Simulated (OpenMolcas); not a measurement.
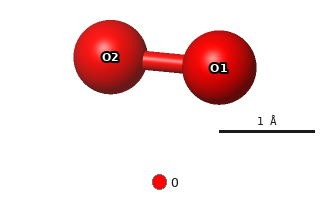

*The input geometry (ball-and-stick view, seen at a tilt; atoms are numbered from 1 in the order of the input).*

Bond lengths as drawn: O–O 1.19 Å.

# O2: geometry relaxation (part 1 of 2)

The run: geometry relaxation of O2, multiplicity 3. Method and program: CASSCF/ANO-R1, sfX2C (OpenMolcas 26.06).

The run did not end well. The geometry comes from this level: PBE0-D4/def2-TZVP.

Input file:
```
* O2 CASSCF
>>> EXPORT MOLCAS_PRINT=2
&gateway
xbas
O.ANO-R1
End of Basis
zmat
O1
O2 1 1.192806
End of ZMAT
finite
rx2c
>>> COPY $CurrDir/step2.RasOrb $Project.RasOrb
>>> EXPORT MOLCAS_MAXITER=40
>>> Do While
&seward
&rasscf
fileorb=$Project.RasOrb
spin=3
nactel=4 0 0
inactive=6
ras2=4
ciroot=4 4 1
rlxroot=2
orblisting=Nothing
&slapaf
>>> EndDo
```

Command:
```bash
export MOLCAS_MEM=1860
pymolcas step6.inp > step6.log
```

Log:
```
--- Start Module: gateway ---

                                              &GATEWAY

                       available to each process: 1.9 GB of memory, 1 thread

++    Symmetry information:
      ---------------------

                    Character Table for C1

                             E
                    a        1  x, y, xy, Rz, z, xz, Ry, yz, Rx, I
--

++    Basis set information:
      ----------------------

      Basis set label: O.ANO-R...3S2P1D.

      Electronic valence basis set:
      ------------------
      Associated Effective Charge   8.000000 au
      Associated Actual Charge      8.000000 au
      Nuclear Model: Finite nucleus - Gaussian distribution
        Gaussian exponent, Xi/bohr**(-2):  5.86314E+08

      Shell  nPrim  nBasis  Cartesian Spherical Contaminant
         s      13       3        X
         p       8       2        X
         d       4       1                 X
--

++    Molecular structure info:
      -------------------------

                    ************************************************
                    **** Cartesian Coordinates / bohr, angstrom ****
                    ************************************************

     Center  Label                x              y              z                     x              y              z
        1      O1               0.000000       0.000000       0.000000              0.000000       0.000000       0.000000
        2      O2               0.000000       0.000000       2.254077              0.000000       0.000000       1.192806
--

            Nuclear Potential Energy             28.39300060 au

--- Stop Module: gateway /rc=_RC_ALL_IS_WELL_ ---

>>> COPY step2.RasOrb step6.RasOrb

>>> EXPORT MOLCAS_MAXITER = 40

--- Start Module: seward ---

                                              &SEWARD

                       available to each process: 1.9 GB of memory, 1 thread

               SEWARD will generate:
                  Multipole Moment integrals up to order  2
                  Kinetic Energy integrals
                  Nuclear Attraction integrals (finite nuclei - Gaussian type)
                  One-Electron Hamiltonian integrals
                  Velocity integrals
                  Relativistic X2C integrals
                  Orbital angular momentum around (  0.0000   0.0000   1.1270 )
                  Velocity quadrupole around (  0.0000   0.0000   1.1270 )
                  Two-Electron Repulsion integrals

                   Integrals are discarded if absolute value <: 1.00E-14
                   Integral cutoff threshold is set to       <: 1.00E-16

            Nuclear Potential Energy             28.39300060 au

      Basis set specifications :
      Symmetry species         a
      Basis functions           28

--- Stop Module: seward /rc=_RC_ALL_IS_WELL_ ---

--- Start Module: rasscf ---

                                              &RASSCF

                       available to each process: 1.9 GB of memory, 1 thread

      Header of the ONEINT file:
      --------------------------

      OrdInt status: non-squared

      Cartesian coordinates in angstrom:
      -----------------------------------------------------
      No.  Label        X            Y            Z
      -----------------------------------------------------
       1   O1         0.00000000   0.00000000   0.00000000
       2   O2         0.00000000   0.00000000   1.19280600
      -----------------------------------------------------
      Nuclear repulsion energy =   28.39300060

++    Wave function specifications:
      -----------------------------

      Number of closed shell electrons          12
      Number of electrons in active shells       4
      Max number of holes in RAS1 space          0
      Max nr of electrons in RAS3 space          0
      Number of inactive orbitals                6
      Number of active orbitals                  4
      Number of secondary orbitals              18
      Spin quantum number                      1.0
      State symmetry                             1
--

++    Orbital specifications:
      -----------------------

      Symmetry species                           1
                                                 a
      Frozen orbitals                            0
      Inactive orbitals                          6
      Active orbitals                            4
      RAS1 orbitals                              0
      RAS2 orbitals                              4
      RAS3 orbitals                              0
      Secondary orbitals                        18
      Deleted orbitals                           0
      Number of basis functions                 28
--

++    CI expansion specifications:
      ----------------------------

      Number of CSFs                            15
      Number of determinants                    16
      Number of root(s) required                 4
      Root chosen for geometry opt.              2
      CI roots used                              1     2     3     4
      weights                                0.250 0.250 0.250 0.250
      highest root included in the CI            4
      max. size of the explicit Hamiltonian     15
--

++    Optimization specifications:
      ----------------------------

      RASSCF algorithm: Conventional
      Maximum number of macro iterations       200
      Maximum number of SX iterations          100
      Threshold for RASSCF energy            1.000E-08
      Threshold for max MO rotation          1.000E-01
      Threshold for max BLB element          1.000E-04
      Level shift parameter                  5.000E-01
      Make Quasi-Newton update
--

      The MO-coefficients are taken from the file:
      step6.RasOrb
      Title: RASSCF average (pseudo-natural) orbitals

      Total molecular charge    0.00

      ************************************************************************************************************************
      *                                            Wave function control section                                             *
      ************************************************************************************************************************

                                         RASSCF iterations: Energy and convergence statistics
                                         ----------------------------------------------------

          iter iter root      energy       change     param      element    value   shift minimum  type update hh:mm:ss
 Nr of preliminary CI iterations:   1
        1   1    3    0  -149.50751046    0.00E+00   2.56E-06    3  15 1 -4.86E-06   0.39   0.00    SX    NO    0:00:00
        2   1    3    0  -149.50751046   -3.47E-11  -1.38E-06    5  16 1  1.55E-06   0.39   0.00    SX    NO    0:00:00
        3   1    2    0  -149.50751046   -5.17E-12   7.32E-07    6  17 1 -1.09E-06   0.39   0.00    SX    NO    0:00:00
        4   1    2    0  -149.50751046   -1.36E-12   5.92E-07    5  16 1  5.10E-07   0.39   0.00    SX    NO    0:00:00
      Convergence after  4 iterations
        5   1    2    0  -149.50751046   -1.02E-12   5.92E-07    6  17 1 -3.03E-07   0.39   0.00    SX    NO    0:00:00

      ************************************************************************************************************************
                                                      Wave function printout:
                       occupation of active orbitals, and spin coupling of open shells (u,d: Spin up or down)
      ************************************************************************************************************************

      Note: transformation to natural orbitals
      has been made, which may change the order of the CSFs.

      printout of CI-coefficients larger than  0.05 for root  1
      energy=    -149.749113
      conf/sym  1111     Coeff  Weight
             1  2uu0   0.99900 0.99801

      printout of CI-coefficients larger than  0.05 for root  2
      energy=    -149.475035
      conf/sym  1111     Coeff  Weight
             8  uu20   0.99961 0.99922

      printout of CI-coefficients larger than  0.05 for root  3
      energy=    -149.473943
      conf/sym  1111     Coeff  Weight
             3  u2u0  -0.99963 0.99927

      printout of CI-coefficients larger than  0.05 for root  4
      energy=    -149.331950
      conf/sym  1111     Coeff  Weight
             5  20uu   0.99839 0.99678
             7  02uu  -0.05671 0.00322

      Natural orbitals and occupation numbers for root  1
      sym 1:   1.996011   1.000000   1.000000   0.003989

      Natural orbitals and occupation numbers for root  2
      sym 1:   1.000000   1.000000   1.998439   0.001561

      Natural orbitals and occupation numbers for root  3
      sym 1:   1.000000   1.998537   1.000000   0.001463

      Natural orbitals and occupation numbers for root  4
      sym 1:   1.993568   0.006432   1.000000   1.000000

      ************************************************************************************************************************
      *                                                    Final results                                                     *
      ************************************************************************************************************************

++    Final optimization conditions:
      ------------------------------

      Average CI energy                            -149.50751046
      RASSCF energy for state  2                   -149.47503541
      Super-CI energy                                -0.00000000
      RASSCF energy change                           -0.00000000
      Max change in MO coefficients               6.204E-07
      Max non-diagonal density matrix element     5.923E-07
      Maximum BLB matrix element                 -3.029E-07
      (orbital pair   6,  17 in symmetry   1)
      Norm of electronic gradient            9.615E-02
--

      Final state energy(ies):
      ------------------------

::    RASSCF root number  1 Total energy:   -149.74911291
::    RASSCF root number  2 Total energy:   -149.47503541
::    RASSCF root number  3 Total energy:   -149.47394327
::    RASSCF root number  4 Total energy:   -149.33195026
      Von Neumann Entropy (Root   1) =  1.02076

      Mulliken population analysis for root number:  1
      -----------------------------------------------

++    Molecular charges:
      ------------------

      Mulliken charges per centre
      ---------------------------

                O1      O2
      Total    8.0000  8.0000

      N-E     -0.0000  0.0000

      Total electronic charge=   16.000000

      Total            charge=   -0.000000
--

      Expectation values of various properties for root number:  1
      -----------------------------------------------------------

++    Molecular properties:
      ---------------------

      Charge (e):
                      =   -0.0000
      Dipole Moment (debye):
      Origin of the operator (angstrom)=    0.0000    0.0000    0.5964
                   X= -2.4631E-14               Y= -1.6376E-13               Z=  5.5727E-06           Total=  5.5727E-06
      Quadrupole Moment (debye*angstrom):
      Origin of the operator (angstrom)=    0.0000    0.0000    0.5964
                  XX= -9.8141E+00              XY=  1.4517E-03              XZ=  2.2280E-14              YY= -9.8692E+00
                  YZ= -4.5121E-15              ZZ= -1.0142E+01
      In traceless form (debye*angstrom)
                  XX=  1.9156E-01              XY=  2.1776E-03              XZ=  3.3420E-14              YY=  1.0900E-01
                  YZ= -6.7681E-15              ZZ= -3.0056E-01
--

      Mulliken spin population analysis for root number:  1
      ---------------------------------------------------

++    Molecular charges:
      ------------------

      Mulliken spin population per centre
      ---------------------------

                O1      O2
      Total    1.0000  1.0000

      Total electronic spin=    2.000000
--

      LoProp population analysis for root number:  1
      -----------------------------------------------

++    LoProp analysis:
      ----------------

++    Static properties:
      ------------------

      LoProp Charges per center

                   O1       O2
      Nuclear      8.0000   8.0000
      Electronic  -8.0000  -8.0000

      Total       -0.0000   0.0000
--

      Natural Bond Order analysis for root number:  1

++    Natural Bond Order analysis
      ---------------------------
      Based on LoProp computed density
      -------------------------------------------------------------------------------------
      Atom A       Atom B       Bond Order
        O1           O2             0.755
      -------------------------------------------------------------------------------------
      NBO located      1.511 electrons involved in    1 bonds.
      NBO located      1.002 non-bonded electrons on atom O1
      NBO located      1.002 non-bonded electrons on atom O2
      The remaining    4.847 electrons are to be considered as diffuse
--

--

      Von Neumann Entropy (Root   2) =  1.00919

      Mulliken population analysis for root number:  2
      -----------------------------------------------

++    Molecular charges:
      ------------------

      Mulliken charges per centre
      ---------------------------

                O1      O2
      Total    8.0000  8.0000

      N-E     -0.0000  0.0000

      Total electronic charge=   16.000000

      Total            charge=   -0.000000
--

      Expectation values of various properties for root number:  2
      -----------------------------------------------------------

++    Molecular properties:
      ---------------------

      Charge (e):
                      =   -0.0000
      Dipole Moment (debye):
      Origin of the operator (angstrom)=    0.0000    0.0000    0.5964
                   X=  2.5971E-14               Y=  1.2272E-14               Z=  1.3502E-06           Total=  1.3502E-06
      Quadrupole Moment (debye*angstrom):
      Origin of the operator (angstrom)=    0.0000    0.0000    0.5964
                  XX= -1.0603E+01              XY= -2.1974E-02              XZ= -5.9486E-15              YY= -9.7694E+00
                  YZ= -3.1681E-15              ZZ= -8.7366E+00
      In traceless form (debye*angstrom)
                  XX= -1.3495E+00              XY= -3.2961E-02              XZ= -8.9229E-15              YY= -9.9883E-02
                  YZ= -4.7521E-15              ZZ=  1.4494E+00
--

      Mulliken spin population analysis for root number:  2
      ---------------------------------------------------

++    Molecular charges:
      ------------------

      Mulliken spin population per centre
      ---------------------------

                O1      O2
      Total    1.0000  1.0000

      Total electronic spin=    2.000000
--

      LoProp population analysis for root number:  2
      -----------------------------------------------
```

The OpenMolcas run behind this (2 atoms in its input) lasted 2.9 s of wall time on one thread of Intel Xeon 6975P-C (Granite Rapids). The host was shared, so the time is rough.
